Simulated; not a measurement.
# 3-layer 1T-SbSI (AA) in a perpendicular field

Wanted: the out-of-plane response of the 3-layer 1T-SbSI (AA). A positive field points along +c.

Calculated with an electronic-structure code; plane-wave DFT, PBE-D4, built-in PAW, in the first sound run; inputs show where later runs differ.

### 1. Starting point

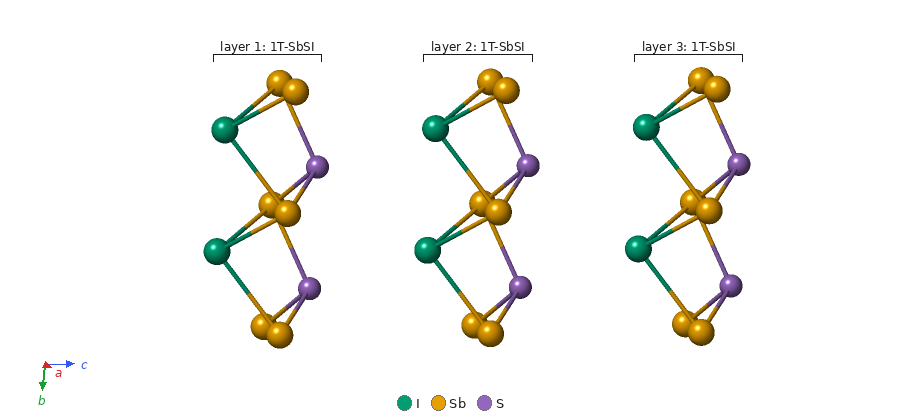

The starting structure, seen from the side, with the c axis across the page (iodine teal, antimony orange, sulfur purple). 1×2×1 cells are drawn. Some periodic images of atoms are drawn too.

The cell holds 9 atoms: 3 I, 3 Sb and 3 S. Its edges and angles: a = 4.137 Å, b = 4.137 Å, c = 60.816 Å, α = 90.0°, β = 90.0°, γ = 120.0°. Regions: layer 1: 1T-SbSI, 3 atoms (1 I, 1 Sb and 1 S); layer 2: 1T-SbSI, 3 atoms (1 I, 1 Sb and 1 S); layer 3: 1T-SbSI, 3 atoms (1 I, 1 Sb and 1 S). Vacuum lies along c.

### 2. Relaxing the slab

The starting cell is a guess, so the in-plane lattice and the atoms are relaxed first, with the slab cut off from its images along the normal.

The input, input.yaml:

```yaml
crystal:
  lattice:
    - [4.137, 0.0, 0.0]
    - [-2.0685, 3.5827470955, 0.0]
    - [0.0, 0.0, 60.8157793485]
  atoms:
    - { symbol: I, position: [0.6666666667, 0.3333333333, 0.3773691671] }
    - { symbol: Sb, position: [0.0, 0.0, 0.4069026683] }
    - { symbol: S, position: [0.3333333333, 0.6666666667, 0.4245925437] }
    - { symbol: I, position: [0.6666666667, 0.3333333333, 0.4763883117] }
    - { symbol: Sb, position: [0.0, 0.0, 0.5059218128] }
    - { symbol: S, position: [0.3333333333, 0.6666666667, 0.5236116883] }
    - { symbol: I, position: [0.6666666667, 0.3333333333, 0.5754074563] }
    - { symbol: Sb, position: [0.0, 0.0, 0.6049409574] }
    - { symbol: S, position: [0.3333333333, 0.6666666667, 0.6226308329] }
  periodic: [true, true, false]
kpoints:
  mp_grid: { grid: [12, 12, 1] }
hamiltonian:
  xc: pbe
  dispersion: d4
scf:
  occupations: { method: fermi_dirac, width: 0.05 }
  convergence: { dr2_threshold: 1.0e-09 }
relax:
  f_tol: 0.004
  max_steps: 90
  cell: {}
output:
  write_potential: true
  write_density: true
  volumetric_format: npy
```

Run with:

```bash
$ dft run input.yaml --threads 4 --pin off --max-ram 6144MiB --backend cpu --events-out ev --progress --plain --runs-dir out
```

Numbers of over 12 decimals in the logs are rounded to 6 here.

The log of the run:

```text
Warning: relax.cell: scf.convergence.dr2_threshold = 1e-9 eV is looser than the 1.44975146768e-10 eV advised for a relaxation that steers and ends on the stress (1e-10 eV for each atom of the cell: 9, times the square of relax.cell.stress_2d_tol = 0.05 N/m over 24.9 Å (the atoms' height at the walk's start and 5 Å past either face), 2.007e-2 GPa, over a crystal's default 0.05). What an SCF threshold leaves in a stress goes as its square root, and in the free energy as the threshold itself, and one threshold admits the most on a small cell: [figures from the program's tests cut] Set scf.convergence.dr2_threshold to 1.44975146768e-10 eV or tighter. [rest of the remark cut]
Engine: dft, x86_64-unknown-linux-gnu
Pseudopotentials: kind: paw
Pseudopotential: I, paw, valence charge 17, recommended cutoff 420 eV (normal), I.paw
Pseudopotential: Sb, paw, valence charge 15, recommended cutoff 420 eV (normal), Sb.paw
Pseudopotential: S, paw, valence charge 6, recommended cutoff 420 eV (normal), S.paw
Functional definition: PBE
  parameter kappa = 0.804
  parameter beta = 0.066725
  exchange = pbe_x(kappa = kappa, mu = beta*pi^2/3)
  correlation = pbe_c(beta = beta)
Crystal: 9 atoms, lattice volume = 901.401 Å³
Basis set: ecut = 420 eV, 17375 PW (Γ), exchange–correlation on 60×60×864 points (8 copies of the dense FFT grid, shifted against one another)
Bands: 69, of which v1, the nominal top of the filled ones, is band 57 counted from 1 (56 counted from 0)
Symmetry: 6 space group operations
Space group: P3m1 (ITA 156), of the structure as read, at distance tolerance 9.7e-5 Å
k-points: 19 of 144 (time reversal used)
Non-local potential: I, projectors of the file, l = 0: 2, l = 1: 2, l = 2: 2, l = 3: 2
Non-local potential: Sb, projectors of the file, l = 0: 2, l = 1: 2, l = 2: 2, l = 3: 2
Non-local potential: S, projectors of the file, l = 0: 2, l = 1: 2, l = 2: 2
PAW form: soft (Blöchl's): semilocal exchange-correlation on the pseudo side does not see the compensation charge
PAW one-centre angular grid: I, 590 points (default); XC on 64 Gauss nodes
PAW one-centre angular grid: Sb, 590 points (default); XC on 64 Gauss nodes
PAW one-centre angular grid: S, 110 points (default); XC on 64 Gauss nodes
Initial density: superposition of atomic densities (neutral atoms: chi_scale 0, normalization atom), corrected by the library's trained network
Initial wavefunctions: pseudopotential atomic-orbital guess
Functional: x = pbe(κ = 0.804, μ = 0.219515), c = pbe(β = 0.066725)
SCF iter   1: F=—  HF=-44702.746476 eV  |F-HF|=—  |Δ(HF+E_count)|=         —  Δρ=1.16e-3  dr2=2.72e-1  ethr=1.77e-3  ⟨swp⟩=18.8  Hψ=8809  notcnv=0  defer=18
preconditioner: auto → Resta (q_TF=auto, 1.933 Å⁻¹)  ε∞=2.0  [insulator: Δε(μ)=0.722 eV  Ē_g=9.184 eV  σ=0.050 eV  W_gap=1.00  n_scr=126 (ndim 8)  ℏωp=9.1 eV  f_vac=0.696  D(μ)=0.00/eV (n_scr^D=0)  ε∞_Penn≈2.0  vacuum switching on, ρ_ref=6.1e-3 e/Å³]
SCF iter   2: F=—  HF=-44702.957432 eV  |F-HF|=—  |Δ(HF+E_count)|=   2.11e-1  Δρ=4.87e-3  dr2=2.02e1  ethr=2.38e-4  ⟨swp⟩=5.3  Hψ=2560  notcnv=0  defer=90  recentre
preconditioner: auto → LDOS  [metal: Δε(μ)=0.043 eV  Ē_g=9.104 eV  σ=0.050 eV  W_gap=0.20  n_scr=126 (ndim 8)  ℏωp=9.1 eV  f_vac=0.696  D(μ)=3.54/eV (n_scr^D=16)  β→1.0]
SCF iter   3: F=—  HF=-44702.737563 eV  |F-HF|=—  |Δ(HF+E_count)|=   2.20e-1  Δρ=9.34e-4  dr2=2.20e-1  ethr=2.38e-4  ⟨swp⟩=4.3  Hψ=2231  notcnv=0  defer=59
SCF iter   4: F=—  HF=-44702.728397 eV  |F-HF|=—  |Δ(HF+E_count)|=   9.17e-3  Δρ=7.12e-4  dr2=1.42e-1  ethr=1.93e-4  ⟨swp⟩=1.9  Hψ=1667  notcnv=0  defer=62
SCF iter   5: F=—  HF=-44702.720143 eV  |F-HF|=—  |Δ(HF+E_count)|=   8.25e-3  Δρ=4.58e-4  dr2=8.07e-2  ethr=1.24e-4  ⟨swp⟩=2.3  Hψ=1707  notcnv=0  defer=62
SCF iter   6: F=—  HF=-44702.713527 eV  |F-HF|=—  |Δ(HF+E_count)|=   6.62e-3  Δρ=2.46e-4  dr2=3.26e-2  ethr=7.08e-5  ⟨swp⟩=2.6  Hψ=1709  notcnv=0  defer=63
SCF iter   7: F=—  HF=-44702.709896 eV  |F-HF|=—  |Δ(HF+E_count)|=   3.63e-3  Δρ=1.27e-4  dr2=2.64e-3  ethr=2.86e-5  ⟨swp⟩=2.0  Hψ=1736  notcnv=0  defer=62
SCF iter   8: F=—  HF=-44702.709848 eV  |F-HF|=—  |Δ(HF+E_count)|=   4.89e-5  Δρ=8.65e-5  dr2=1.76e-3  ethr=2.32e-6  ⟨swp⟩=2.1  Hψ=1681  notcnv=0  defer=62
SCF iter   9: F=—  HF=-44702.709707 eV  |F-HF|=—  |Δ(HF+E_count)|=   1.40e-4  Δρ=4.86e-5  dr2=8.58e-5  ethr=1.55e-6  ⟨swp⟩=2.0  Hψ=1600  notcnv=0  defer=62
SCF iter  10: F=—  HF=-44702.709676 eV  |F-HF|=—  |Δ(HF+E_count)|=   3.14e-5  Δρ=1.87e-5  dr2=1.29e-4  ethr=7.53e-8  ⟨swp⟩=3.0  Hψ=1914  notcnv=0  defer=62
SCF iter  11: F=—  HF=-44702.709670 eV  |F-HF|=—  |Δ(HF+E_count)|=   6.40e-6  Δρ=8.13e-6  dr2=1.98e-5  ethr=7.53e-8  ⟨swp⟩=2.1  Hψ=1482  notcnv=0  defer=62
SCF iter  12: F=—  HF=-44702.709670 eV  |F-HF|=—  |Δ(HF+E_count)|=   6.59e-7  Δρ=3.32e-6  dr2=9.83e-7  ethr=1.73e-8  ⟨swp⟩=2.2  Hψ=1716  notcnv=0  defer=62
SCF iter  13: F=—  HF=-44702.709852 eV  |F-HF|=—  |Δ(HF+E_count)|=   1.81e-4  Δρ=2.55e-6  dr2=7.21e-7  ethr=8.62e-10  ⟨swp⟩=2.9  Hψ=1907  notcnv=0  defer=63
SCF iter  14: F=—  HF=-44702.709852 eV  |F-HF|=—  |Δ(HF+E_count)|=   3.19e-8  Δρ=7.85e-7  dr2=2.76e-8  ethr=6.32e-10  ⟨swp⟩=2.2  Hψ=1418  notcnv=0  defer=63
SCF iter  15: F=—  HF=-44702.709852 eV  |F-HF|=—  |Δ(HF+E_count)|=   2.35e-8  Δρ=3.61e-7  dr2=3.23e-9  ethr=2.42e-11  ⟨swp⟩=3.3  Hψ=2326  notcnv=0  defer=63
SCF iter  16: F=-44702.709852 eV  HF=-44702.709852 eV  |F-HF|=2.68e-9  |Δ(HF+E_count)|=   2.58e-9  Δρ=1.31e-7  dr2=2.38e-10  ethr=1.00e-12  ⟨swp⟩=11.2  Hψ=8778  notcnv=0
SCF 1 converged in 16 iterations: F = -44702.709852 eV  dr2 = 2.38e-10
  greatest PAW one-centre occupation: 0.999 electrons in one spin orbital (limit 2), on the I atom at site 3 (counted from 0), in its partial waves of l = 2
relax step   1: F+E_penalty+E_count = -44702.70985163 eV  Δ(F+E_penalty+E_count) = +0.000e0 eV  max|allowed force component| = 1.795e0 eV/Å  Δτ_max = 0.0000 Å  P = +6.689 N/m  Ω = 901.401 Å³  fix = [c, alpha, beta]  reactions: c +0.000 N/m  (16 SCF iters, accepted)
Crystal: 9 atoms, lattice volume = 907.727 Å³
Basis set: ecut = 420 eV, 17537 PW (Γ), exchange–correlation on 60×60×864 points (8 copies of the dense FFT grid, shifted against one another)
Initial density: handed on by an earlier stage of this run
Initial wavefunctions: those handed on with the density
iter 1 solved again at ethr=7.40e-4 eV; its pass at ethr=3.10e-3 eV (dr2=8.43e-1 eV) is discarded
SCF iter   1: F=—  HF=-44703.734147 eV  |F-HF|=—  |Δ(HF+E_count)|=         —  Δρ=3.92e-3  dr2=8.36e-1  ethr=7.40e-4  ⟨swp⟩=3.4  Hψ=8136  notcnv=0
[...]
relax step   5: F+E_penalty+E_count = -44703.86536251 eV  Δ(F+E_penalty+E_count) = -1.590e-2 eV  max|allowed force component| = 1.975e-2 eV/Å  Δτ_max = 0.1526 Å  P = +0.233 N/m  Ω = 849.837 Å³  energy of the carried Pulay correction = +2.314e-3 eV  fix = [c, alpha, beta]  reactions: c +0.000 N/m  (14 SCF iters, accepted)
[...]
relax step   6: F+E_penalty+E_count = -44703.86653106 eV  Δ(F+E_penalty+E_count) = -1.169e-3 eV  max|allowed force component| = 6.708e-3 eV/Å  Δτ_max = 0.0373 Å  P = +0.055 N/m  Ω = 851.125 Å³  energy of the carried Pulay correction = +2.254e-3 eV  fix = [c, alpha, beta]  reactions: c +0.000 N/m  (11 SCF iters, accepted)
[...]
relax step   7: F+E_penalty+E_count = -44703.86658103 eV  Δ(F+E_penalty+E_count) = -4.997e-5 eV  max|allowed force component| = 6.669e-4 eV/Å  Δτ_max = 0.0107 Å  P = +0.004 N/m  Ω = 851.407 Å³  energy of the carried Pulay correction = +2.241e-3 eV  fix = [c, alpha, beta]  reactions: c +0.000 N/m  (10 SCF iters, accepted)
Basis set: ecut = 420 eV, 16727 PW (Γ), exchange–correlation on 54×54×864 points (8 copies of the dense FFT grid, shifted against one another)
Initial wavefunctions: pseudopotential atomic-orbital guess (no wavefunctions were taken with the density)
iter 1 solved again at ethr=1.31e-6 eV; its pass at ethr=3.10e-3 eV (dr2=1.50e-3 eV) is discarded
SCF iter   1: F=—  HF=-44703.864278 eV  |F-HF|=—  |Δ(HF+E_count)|=         —  Δρ=2.52e-5  dr2=7.78e-7  ethr=1.31e-6  ⟨swp⟩=4.7  Hψ=13316  notcnv=0
eigensolver tolerance schedule: the retry pair's looser diagonalisation over-reported the residual by 1921.46 of it (diagonalisation noise at 4.37 of the residual, at the tolerance the schedule requests for it); recorded, not acted on — ethr = c·dr2/N_el stays at c = 1.0e-1
preconditioner: auto → Resta (q_TF=auto, 1.951 Å⁻¹)  ε∞=2.1  [insulator: Δε(μ)=1.034 eV  Ē_g=8.748 eV  σ=0.050 eV  W_gap=1.00  n_scr=126 (ndim 8)  ℏωp=9.4 eV  f_vac=0.673  D(μ)=0.00/eV (n_scr^D=0)  ε∞_Penn≈2.1  vacuum switching on, ρ_ref=5.6e-3 e/Å³]
SCF iter   2: F=—  HF=-44703.864472 eV  |F-HF|=—  |Δ(HF+E_count)|=   1.94e-4  Δρ=1.25e-5  dr2=3.23e-7  ethr=6.83e-10  ⟨swp⟩=5.2  Hψ=4217  notcnv=0
SCF iter   3: F=—  HF=-44703.864473 eV  |F-HF|=—  |Δ(HF+E_count)|=   6.33e-7  Δρ=5.31e-6  dr2=2.06e-6  ethr=2.83e-10  ⟨swp⟩=3.7  Hψ=2877  notcnv=0  recentre
SCF iter   4: F=—  HF=-44703.864472 eV  |F-HF|=—  |Δ(HF+E_count)|=   9.94e-8  Δρ=2.09e-6  dr2=7.09e-8  ethr=2.83e-10  ⟨swp⟩=2.2  Hψ=1731  notcnv=0
SCF iter   5: F=—  HF=-44703.864472 eV  |F-HF|=—  |Δ(HF+E_count)|=   9.45e-9  Δρ=8.22e-7  dr2=4.47e-9  ethr=6.22e-11  ⟨swp⟩=2.5  Hψ=1805  notcnv=0
SCF iter   6: F=—  HF=-44703.864472 eV  |F-HF|=—  |Δ(HF+E_count)|=   3.34e-9  Δρ=3.98e-7  dr2=1.34e-8  ethr=3.92e-12  ⟨swp⟩=3.7  Hψ=2813  notcnv=0
SCF iter   7: F=-44703.864472 eV  HF=-44703.864472 eV  |F-HF|=4.66e-10  |Δ(HF+E_count)|=   1.13e-9  Δρ=1.08e-7  dr2=1.09e-10  ethr=1.00e-12  ⟨swp⟩=14.2  Hψ=9923  notcnv=0
SCF 8 converged in 7 iterations: F = -44703.864472 eV  dr2 = 1.09e-10
relax step   8: F+E_penalty+E_count = -44703.86447245 eV  Δ(F+E_penalty+E_count) = +2.109e-3 eV  max|allowed force component| = 7.325e-4 eV/Å  Δτ_max = 0.0000 Å  P = +0.002 N/m  Ω = 851.407 Å³  fix = [c, alpha, beta]  reactions: c +0.000 N/m  stress off target by 2.06e-3 N/m on what of the cell is left free  SCF on the basis re-selected at this cell (its energy is not comparable with the rows above)  (7 SCF iters)
basis re-selected at this cell: Δ(F+E_penalty+E_count) = +2.109e-3 eV, ΔP = -0.002 N/m vs the last step (what re-selecting the basis moved, of the pressure what is left beyond the Pulay correction that the steps carried, after the strain that the cell walked since its last selection, with what the two solves' SCF thresholds leave and, on support functions, any second-order correction that the steps lacked; it is no measure of the basis error at this ecutwfc). The dense FFT grid was sized anew with the basis: this SCF ran on 27×27×432 points, the steps before it on 30×30×432, so part of this shift can come from that change (see relax.cell in the input reference). [rest of the remark cut]
WARN: The output density's exchange-correlation potential varies sharply where the density is thin. Do not read a vacuum level from v_tot or v_xc, or from such a field of the output density. On a cell that repeats whose density bears no net charge and no dipole along the vacuum's axis use v_es (v_loc + v_h of the components); under efield.dipole_correction with no amplitude use v_es + v_field, which holds any externa [...]
SCF converged after 7 iterations
Free energy (F): -44703.864472 eV
Harris-Foulkes:  -44703.864472 eV  (|F-HF|=4.66e-10)
Internal energy: -44703.864469 eV  (E = F + TS)
E sigma→0 (E₀):  -44703.864471 eV
Entropy (-TS):   -0.000003 eV (-0.000 meV/atom)
Fermi energy:    -4.953893 eV
--- Per-component energies (eV) ---
  E_band       = -3142.949316
  E_kinetic    = 1501.227156
  E_local      = -759881.858772  (includes V_loc(G=0)·N_el)
  E_nonlocal   = 894.735215
  E_hartree    = 379004.380359
  E_xc         = -1089.422016
  E_vxc        = -934.252668  (∫ρ·V_xc dr)
  E_paw        = -29966.621579  (= ΣΔE_a)
  E_vpaw       = -2731.558540  (= ΣTr[D̂ρ^β])
  E_aug_tail   = -0.000020  (compensation charges beyond the density's cutoff)
  E_ewald      = 364836.912657
  E_disp       = -3.217470  (pairwise vdW)
  E_smearing   = -0.000003  (= −TS)
  E_closure    = -0.000000  (closes the sum)
  Σ components = -44703.864472   (vs F -44703.864472, Δ=0.00e0)
--- Forces (eV/Å), atoms counted from 1 ---
  atom   1  I      0.00000000     0.00000000    -0.00073245
  atom   2  Sb     0.00000000     0.00000000     0.00023370
  atom   3  S      0.00000000    -0.00000000     0.00019262
  atom   4  I      0.00000000     0.00000000    -0.00015806
  atom   5  Sb     0.00000000     0.00000000     0.00021696
  atom   6  S      0.00000000    -0.00000000    -0.00002379
  atom   7  I      0.00000000     0.00000000    -0.00028560
  atom   8  Sb     0.00000000     0.00000000    -0.00008332
  atom   9  S      0.00000000    -0.00000000     0.00064012
  max |Σ_I F_I| component: 1.90e-7 eV/Å
--- 2D stress c σ (N/m, compression-positive) ---
        0.002063      -0.000000       0.000000
       -0.000000       0.002063       0.000000
        0.000000       0.000000       0.000000
  P = ½ c Tr σ = 0.0021 N/m
--- Band table (eV; the first three rows and the last of 19) ---
  k-point 0: bands = [... 53 lower, -6.3112, -6.1197, -6.1197, -5.9639, -4.5080, -4.0652, -3.8175, -3.8175, ... 8 higher]
  k-point 1: bands = [... 53 lower, -6.2282, -6.1461, -5.9771, -5.7427, -4.3475, -4.0355, -3.7536, -3.6993, ... 8 higher]
  k-point 2: bands = [... 53 lower, -6.2321, -6.1525, -5.8497, -5.5573, -4.2987, -3.9360, -3.6146, -3.4125, ... 8 higher]
  k-point 18: bands = [... 53 lower, -7.0605, -6.7148, -6.2989, -5.8688, -3.1284, -3.0471, -2.6163, -2.5293, ... 8 higher]
  the weakly bound empty levels are not read free of the cell's end (no_gap_told)
--- Relaxed structure (7 steps of the walk, 7 accepted, 1 SCFs on fresh bases) ---
  F+E_penalty+E_count = -44703.86447245 eV   max|allowed force component| = 7.325e-4 eV/Å   (the final SCF, on the basis selected at the relaxed cell)
  cell:  # Å, volume = 851.4074 Å³
    - [4.020641, 0, 0]
    - [-2.010320, 3.481977, 0]
    - [0, 0, 60.8157793485]
  atoms:
    - { symbol: I, position: [0.666667, 0.333333, 0.365022] }
    - { symbol: Sb, position: [-3.6091586714376064e-18, 0, 0.400269] }
    - { symbol: S, position: [0.333333, 0.666667, 0.422147] }
    - { symbol: I, position: [0.666667, 0.333333, 0.471203] }
    - { symbol: Sb, position: [2.783330003276767e-19, 0, 0.506433] }
    - { symbol: S, position: [0.333333, 0.666667, 0.528289] }
    - { symbol: I, position: [0.666667, 0.333333, 0.577341] }
    - { symbol: Sb, position: [4.163715427471579e-18, 0, 0.612594] }
    - { symbol: S, position: [0.333333, 0.666667, 0.634467] }
```

The job ended after 2.1 min (4 threads of AMD EPYC 9R45 (Zen 5), shared host; peak memory 2.3 GiB).

The steps of the relaxation:

```csv
step,energy less that of the first step (eV),largest force component (eV/Å),volume (Å³)
1,0.0000,1.7951,901.40
2,-0.9250,0.4675,907.73
3,-1.0822,0.1708,880.72
4,-1.1396,0.1031,858.98
5,-1.1555,0.0198,849.84
6,-1.1567,0.0067,851.13
7,-1.1567,0.0007,851.41
8*,-1.1546,0.0007,851.41
```

Relaxation steps marked * repeat the geometry before them on a plane-wave basis chosen anew for their cell, so energy and pressure can jump there.

The run keeps the 6 symmetry operations that it works with, so distortions that break them were not tested.

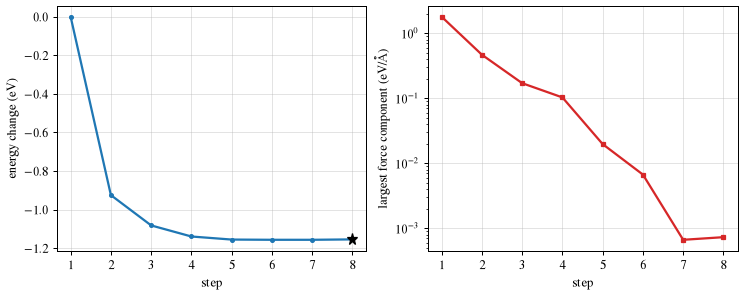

Energy and largest force along the relaxation. Stars mark steps on a basis chosen anew.

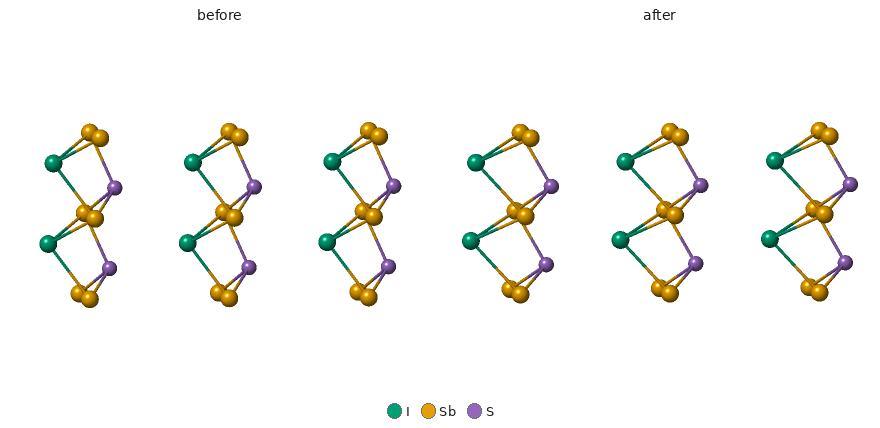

The structure before and after the relaxation, drawn at the same scale.

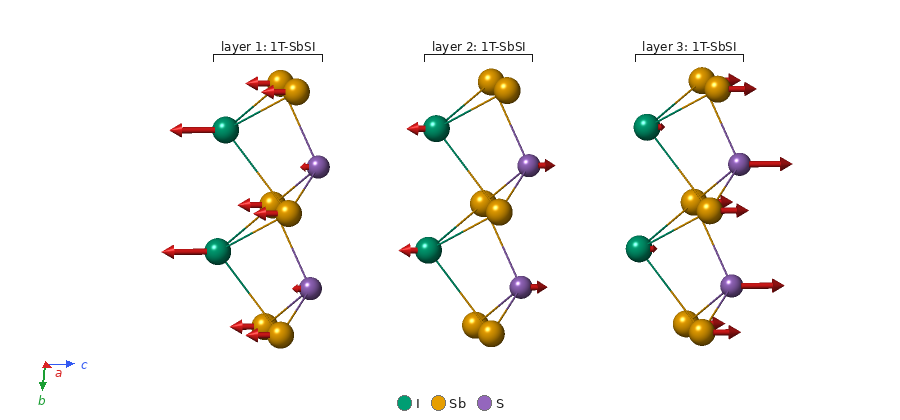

Displacements in the relaxation, exaggerated, measured against the changing cell; the longest in the cell stands for 0.75 Å. 1×2×1 cells are drawn. Some periodic images of atoms are drawn too.

```csv
cell as run,before,after,change
a (Å),4.137,4.021,-2.8 %
b (Å),4.137,4.021,-2.8 %
```

The atoms that moved most (Å, along periodic axes as changes of fractional coordinates times the final cell, across vacuum about the mean position):

```csv
atom,dx,dy,dz,length
I1,0.000,0.000,-0.751,0.751
S9,0.000,0.000,0.720,0.720
Sb8,0.000,0.000,0.465,0.465
Sb2,0.000,0.000,-0.403,0.403
I4,0.000,0.000,-0.315,0.315
S6,0.000,0.000,0.284,0.284
S3,0.000,0.000,-0.149,0.149
I7,0.000,0.000,0.118,0.118
```

The lattice constant a goes from 4.137 to 4.021 Å.

(Continued in part 2 of 3.)

[Logs are printed without paths, hosts, clocks, repeated set-up lines and the standing remarks that a program may print on its own settings, such as how far it seeks lower states.]

[Hosts, paths, dates, database ids (printed as entryN), source tags and the programs' standing remarks are cut or masked in the printed files.]

[Maps of the electrostatic potential energy from the program leave out the sawtooth potential of an applied field or a dipole correction, so their vacuum need not be flat; planar profiles and work functions include it.]
